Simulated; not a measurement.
**Single-point calculation, with input and output: YbSi2**

- system: YbSi2 (P6/mmm, 3 atoms in the cell)
- method: DFT, PBE, plane waves, PAW, no spin polarisation

The structure was built on a prototype by a generator; it need not be a known phase.

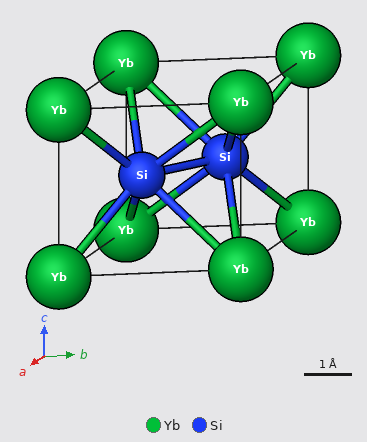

Fig. 1: The structure as given in the input (ball-and-stick view of the cell of the calculation, seen slightly off an axis). Near neighbours in the crystal (not all of them lie inside the picture): Yb has 12 Si at 2.94 Å; Si has 3 Si at 2.28 Å and 6 Yb at 2.94 Å.

**Input file**
```yaml
crystal:
  lattice:
    - [3.945896874813, 1.128315558951e-10, 0.0]
    - [-1.972948437504, 3.417246934245, 0.0]
    - [0.0, 0.0, 3.719268258811]
  atoms:
    - { symbol: Yb, position: [6.335544032325e-35, 1.31167234457e-35, 0.0] }
    - { symbol: Si, position: [0.3333333333333, 0.6666666666667, 0.5] }
    - { symbol: Si, position: [0.6666666666667, 0.3333333333333, 0.5] }
basis:
  ecutwfc: 420
  ecutrho_ratio: 4
kpoints:
  mp_grid: { grid: [8, 8, 6] }
hamiltonian:
  xc: pbe
scf:
  occupations: { method: gaussian, width: 0.05 }
  n_extra_bands: 8
output:
  forces: true
  stress: true
```

Launch command:
```bash
dft run input.yaml --threads 4 --pin off --max-ram 6144MiB --backend cpu --events-out ev --progress --plain --runs-dir out
```

**What the program printed**
```
scf.n_extra_bands = 8 over 16 filled bands (N_el = 32.0): the run solves 24 bands
Engine: dft, aarch64-unknown-linux-gnu
Pseudopotentials: kind: paw
Pseudopotential: Yb, paw, valence charge 24, recommended cutoff 420 eV (normal), Yb.paw
Pseudopotential: Si, paw, valence charge 4, recommended cutoff 420 eV (normal), Si.paw
Functional definition: PBE
  parameter kappa = 0.804
  parameter beta = 0.06672455060314922
  exchange = pbe_x(kappa = kappa, mu = beta*pi^2/3)
  correlation = pbe_c(beta = beta)
Crystal: 3 atoms, lattice volume = 50.151 Å³
Basis set: ecut = 420 eV, 997 PW (Γ), exchange–correlation on 54×54×50 points (8 copies of the dense FFT grid, shifted against one another)
Bands: 24, of which v1, the nominal top of the filled ones, is band 16 counted from 1 (15 counted from 0)
Symmetry: 24 space group operations
Space group: P6/mmm (ITA 191), of the structure as read, at distance tolerance 3.7e-5 Å
k-points: 40 of 384
Non-local potential: Yb, projectors of the file, l = 0: 3, l = 1: 2, l = 2: 2, l = 3: 3
Non-local potential: Si, projectors of the file, l = 0: 2, l = 1: 2, l = 2: 2
PAW form: soft (Blöchl's): semilocal exchange-correlation on the pseudo side does not see the compensation charge
PAW one-centre angular grid: Yb, 590 points (default); XC on 64 Gauss nodes
PAW one-centre angular grid: Si, 110 points (default); XC on 64 Gauss nodes
Initial density: superposition of atomic densities (neutral atoms: chi_scale 0, normalization atom), corrected by the library's trained network
Initial wavefunctions: pseudopotential atomic-orbital guess
Functional: x = pbe(κ = 0.804, μ = 0.2195149727645171), c = pbe(β = 0.06672455060314922)
SCF iter   1: F=—  HF=-15067.900188 eV  |F-HF|=—  |Δ(HF+E_count)|=         —  Δρ=3.14e-3  dr2=9.58e-3  ethr=1.77e-3  ⟨swp⟩=6.2  Hψ=5205  notcnv=0  defer=8
preconditioner: auto → Resta (q_TF=auto, 2.531 Å⁻¹)  ε∞=7.2  [insulator: Δε(μ)=0.172 eV  Ē_g=11.502 eV  σ=0.050 eV  W_gap=0.89  n_scr=20 (ndim 8)  ℏωp=28.7 eV  f_vac=0.000  D(μ)=0.29/eV (n_scr^D=0)  ε∞_Penn≈7.2]
SCF iter   2: F=—  HF=-15067.898768 eV  |F-HF|=—  |Δ(HF+E_count)|=   1.42e-3  Δρ=1.14e-3  dr2=1.43e-3  ethr=2.99e-5  ⟨swp⟩=2.0  Hψ=1832  notcnv=0  defer=47
SCF iter   3: F=—  HF=-15067.898376 eV  |F-HF|=—  |Δ(HF+E_count)|=   3.92e-4  Δρ=6.64e-4  dr2=3.73e-4  ethr=4.48e-6  ⟨swp⟩=2.0  Hψ=1329  notcnv=0  defer=47
SCF iter   4: F=—  HF=-15067.898318 eV  |F-HF|=—  |Δ(HF+E_count)|=   5.75e-5  Δρ=2.19e-4  dr2=3.90e-5  ethr=1.17e-6  ⟨swp⟩=1.2  Hψ=882  notcnv=0  defer=47
SCF iter   5: F=—  HF=-15067.898307 eV  |F-HF|=—  |Δ(HF+E_count)|=   1.07e-5  Δρ=4.10e-5  dr2=1.04e-6  ethr=1.22e-7  ⟨swp⟩=2.0  Hψ=1390  notcnv=0  defer=47
SCF iter   6: F=—  HF=-15067.898307 eV  |F-HF|=—  |Δ(HF+E_count)|=   2.36e-8  Δρ=1.78e-5  dr2=2.03e-7  ethr=3.25e-9  ⟨swp⟩=2.0  Hψ=1432  notcnv=0  defer=47
SCF iter   7: F=-15067.898307 eV  HF=-15067.898307 eV  |F-HF|=3.45e-8  |Δ(HF+E_count)|=   1.70e-8  Δρ=4.85e-6  dr2=1.70e-8  ethr=3.13e-10  ⟨swp⟩=5.2  Hψ=3550  notcnv=0
SCF 1 converged in 7 iterations: F = -15067.898307 eV  dr2 = 1.70e-8
  greatest PAW one-centre occupation: 0.997 electrons in one spin orbital (limit 2), on the Yb atom at site 0 (counted from 0), in its partial waves of l = 0
```

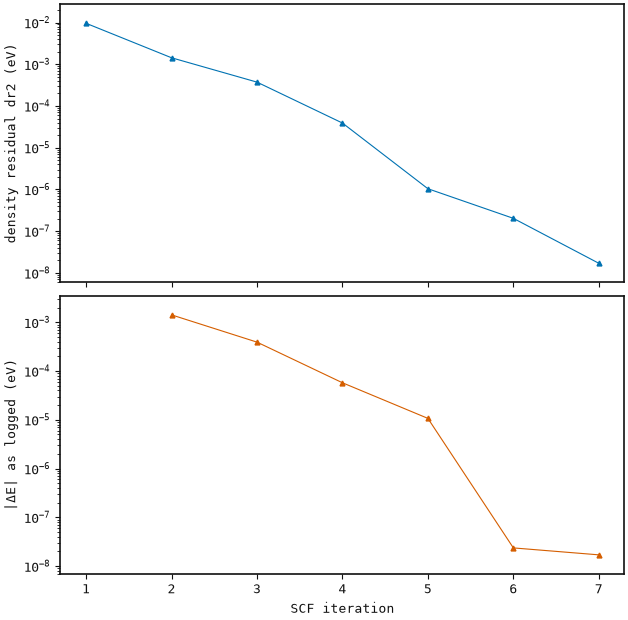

Fig. 2: Convergence of the self-consistent field: density residual dr2 and size of the energy change against the SCF iteration. The residual falls at every step.

```
SCF converged after 7 iterations
Free energy (F): -15067.898307 eV
Harris-Foulkes:  -15067.898307 eV  (|F-HF|=3.45e-8)
Internal energy: -15067.897928 eV  (E = F + TS)
E sigma→0 (E₀):  -15067.898118 eV
Entropy (-TS):   -0.000379 eV (-0.126 meV/atom)
Fermi energy:    13.990080 eV
--- Per-component energies (eV) ---
  E_band       = 138.771027
  E_kinetic    = 454.426108
  E_local      = -6296.697457  (includes V_loc(G=0)·N_el)
  E_nonlocal   = 582.637202
  E_hartree    = 2789.792601
  E_xc         = -282.455471
  E_vxc        = -308.627190  (∫ρ·V_xc dr)
  E_paw        = -8369.629129  (= ΣΔE_a)
  E_vpaw       = 127.455899  (= ΣTr[D̂ρ^β])
  E_aug_tail   = 0.000015  (compensation charges beyond the density's cutoff)
  E_ewald      = -3945.971798
  E_smearing   = -0.000379  (= −TS)
  E_closure    = -0.000000  (closes the sum)
  Σ components = -15067.898307   (vs F -15067.898307, Δ=0.00e0)
--- Forces (eV/Å), atoms counted from 1 ---
  atom   1  Yb    -0.00000000    -0.00000000     0.00000000
  atom   2  Si     0.00000000    -0.00000000    -0.00000000
  atom   3  Si    -0.00000000     0.00000000     0.00000000
  max |Σ_I F_I| component: 5.55e-17 eV/Å
--- Stress (GPa, compression-positive) ---
        9.000057      -0.000000       0.000000
        0.000000       9.000057      -0.000000
        0.000000      -0.000000       9.009720
  P = ⅓ Tr σ = 9.0033 GPa (90.033 kbar)
```

**Summary**

- outcome: converged
- space group (tolerance 0.01 Å): P6/mmm (191)
- electrons treated: 32
- free energy: −15067.8983 eV
- Fermi energy: 13.990 eV
- pressure: 9.00 GPa
- largest force (length of the vector): under 0.001 eV/Å
- hardware: 4 threads of Arm Neoverse V1, 24 GiB of memory available, shared host
- wall time: 0.98 s (CPU time 3.2 s)
- peak memory: 0.36 GiB

**Remarks**

Settings chosen away from the usual ones: scf.n_extra_bands = 8. The cell is under a pressure of 9.0 GPa at this level, so it is not at its equilibrium volume.
